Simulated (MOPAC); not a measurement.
**C2H4F2 (1,2-difluoroethane) at AM1**

What is the vertical ionisation energy of C2H4F2 (1,2-difluoroethane) at AM1? 

The calculation is run with MOPAC 23.2.5.

**1. The system as given**

C2H4F2: 8 atoms, total charge 0, spin state singlet. As SMILES, `FCCF`. Geometry: optimised at AM1. This is one conformer, not always the lowest.

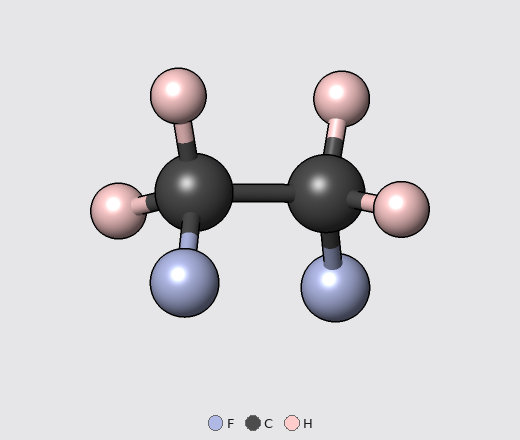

Viewed from a chosen angle; fluorine light blue, carbon dark grey, hydrogen pink.

**2. Vibrational wavenumbers at AM1**

File job.mop:

```
AM1 THERMO SINGLET FORCE AUX(PRECISION=6) THREADS=1
C2H4F2

F -1.295296 1 0.819477 1 0.955082 1
C -0.152325 1 0.735122 1 0.188015 1
C 0.193657 1 -0.725084 1 -0.172545 1
F -0.543257 1 -1.179177 1 -1.246156 1
H -0.302570 1 1.329595 1 -0.754478 1
H 0.704933 1 1.170816 1 0.771024 1
H 1.285232 1 -0.777520 1 -0.437755 1
H -0.007210 1 -1.388580 1 0.712717 1
```

Launch:

```bash
$ mopac job.mop
```

job.out (excerpt; [...] marks lines left out):

```text
MOPAC v23.2.5
AM1 CALCULATION RESULTS
[...]
           Empirical Formula: C2 H4 F2  =     8 atoms
      MOLECULAR POINT GROUP   :   C2
[...]
 DIPOLE           X         Y         Z       TOTAL
 POINT-CHG.     1.575    -0.634    -1.459     2.239
 HYBRID         0.027    -0.011    -0.025     0.038
 SUM            1.602    -0.645    -1.484     2.277
          GRADIENT NORM =   0.00745
[...]
          ZERO POINT ENERGY      38.827 KCAL/MOL
[...]
 FREQUENCY            74.88         C 2 -- C 3         +22.5% (669.5%)      0.0%
[...]
 FREQUENCY           380.03         C 2 -- C 3         +25.6% (140.4%)      0.1%
[...]
 FREQUENCY          3008.79         C 2 -- H 5         +28.3% ( 55.0%)     98.2%
[...]
 FREQUENCY          3011.25         C 3 -- H 7         +30.0% ( 56.5%)     98.4%
[...]
 FREQUENCY          3065.32         C 2 -- H 6         +28.7% ( 52.9%)     97.8%
[...]
 FREQUENCY          3073.13         C 3 -- H 8         +30.6% ( 54.5%)     97.8%
[...]
   TEMP. (K)   PARTITION FUNCTION   H.O.F.    ENTHALPY  HEAT CAPACITY ENTROPY
                                   KCAL/MOL   CAL/MOLE    CAL/K/MOL  CAL/K/MOL
 298.00  VIB.     0.4393D+01                   933.1607     6.6972     6.0723
         ROT.     0.2327D+05                   888.2803     2.9808    22.9618
         INT.     0.1022D+06                  1821.4410     9.6780    29.0341
         TRA.     0.5190D+27                  1480.4672     4.9680    38.4795
         TOT.                     -113.793    3301.9082    14.6460    67.5136
 200.00  VIB.     0.2631D+01                   416.8777     4.0072     4.0069
         ROT.     0.1279D+05                   596.1613     2.9808    21.7731
[...]
           FORCE CONSTANT IN CARTESIAN COORDINATES (Millidynes/A)
    ATOM   CHEMICAL       X               Y               Z
   NUMBER   SYMBOL  FORCE CONSTANT  FORCE CONSTANT  FORCE CONSTANT
      1       F       10.023368        0.949693        0.748162
      2       C       11.007609        7.941481        8.368238
      3       C        8.435807        8.306778       10.574743
      4       F        0.775529        2.458941        8.486753
      5       H        1.412161        1.826494        3.557617
      6       H        1.413594        1.726035        3.650979
      7       H        4.589482        0.783606        1.417520
      8       H        1.993242        2.299877        2.503152
[...]
 * JOB ENDED NORMALLY *
[...]
```

It took 0.08 s on 1 thread of Arm Neoverse N1, shared host.

**3. The doublet cation: the energy at AM1**

File c2h4f2.mop:

```
DOUBLET CHARGE=1 DISP 1SCF UHF AM1 THREADS=1 AUX(PRECISION=6)


F     -1.295296 +1     0.819477 +1     0.955082 +1
C     -0.152325 +1     0.735122 +1     0.188015 +1
C      0.193657 +1    -0.725084 +1    -0.172545 +1
F     -0.543257 +1    -1.179177 +1    -1.246156 +1
H     -0.302570 +1     1.329595 +1    -0.754478 +1
H      0.704933 +1     1.170816 +1     0.771024 +1
H      1.285232 +1    -0.777520 +1    -0.437755 +1
H     -0.007210 +1    -1.388580 +1     0.712717 +1
```

Launch:

```bash
$ mopac c2h4f2.mop
```

c2h4f2.out (excerpt; [...] marks lines left out):

```text
MOPAC v23.2.5
AM1 CALCULATION RESULTS
[...]
           Empirical Formula: C2 H4 F2  =     8 atoms
      MOLECULAR POINT GROUP   :   C2
[...]
     SCF FIELD WAS ACHIEVED
[...]
                              SUM =        151.96280 KCAL/MOL = FINAL HEAT OF FORMATION
          TOTAL ENERGY            =      -1270.70544 EV
          ELECTRONIC ENERGY       =      -3005.95627 EV
          CORE-CORE REPULSION     =       1735.25083 EV
          COSMO AREA              =         93.55 SQUARE ANGSTROMS
          COSMO VOLUME            =         76.05 CUBIC ANGSTROMS
          IONIZATION POTENTIAL    =         19.046046 EV
          ALPHA SOMO LUMO (EV)    =        -19.207 -4.862
          BETA  SOMO LUMO (EV)    =        -19.046-11.194
          NO. OF ALPHA ELECTRONS  =         13
          NO. OF BETA  ELECTRONS  =         12
          MOLECULAR WEIGHT        =         66.0504         POINT GROUP:  C2
[...]
              NET ATOMIC CHARGES AND DIPOLE CONTRIBUTIONS
  ATOM NO.   TYPE          CHARGE      No. of ELECS.   s-Pop       p-Pop
    1          F           0.057331        6.9427     1.92516     5.01751
    2          C           0.014192        3.9858     1.27426     2.71154
    3          C           0.014189        3.9858     1.27426     2.71155
    4          F           0.057339        6.9427     1.92516     5.01750
    5          H           0.219234        0.7808     0.78077
    6          H           0.209241        0.7908     0.79076
    7          H           0.209238        0.7908     0.79076
    8          H           0.219235        0.7808     0.78076
 DIPOLE           X         Y         Z       TOTAL
 POINT-CHG.     3.551     0.698     0.579     3.665
 HYBRID        -0.170    -0.033    -0.028     0.176
 SUM            3.381     0.665     0.551     3.490
[...]
                    (S**2)  =    0.761783
[...]
 * JOB ENDED NORMALLY *
[...]
```

It took 0.04 s on 1 thread of Arm Neoverse N1, shared host.

**4. Summary of results**

Level: AM1.

| quantity | value |
| --- | --- |
| run 2, AM1: heat of formation | -113.8 kcal/mol |
| run 2, AM1: lowest harmonic wavenumber | 75 cm⁻¹ |
| run 2, AM1: highest harmonic wavenumber | 3073 cm⁻¹ |
| run 2, AM1: zero-point energy | 162.5 kJ/mol |
| doublet cation: total energy | -46.69756 Eh |
| doublet cation: HOMO energy (α spin) | -19.21 eV |
| doublet cation: heat of formation | 152.0 kcal/mol |
| doublet cation: ⟨S²⟩ | 0.762 |
| vertical ionisation energy (to the doublet cation) | 11.524 eV |

The vertical ionisation energy comes to 11.52 eV (1112 kJ/mol). All 18 modes are real, so the shape is a minimum at this level.
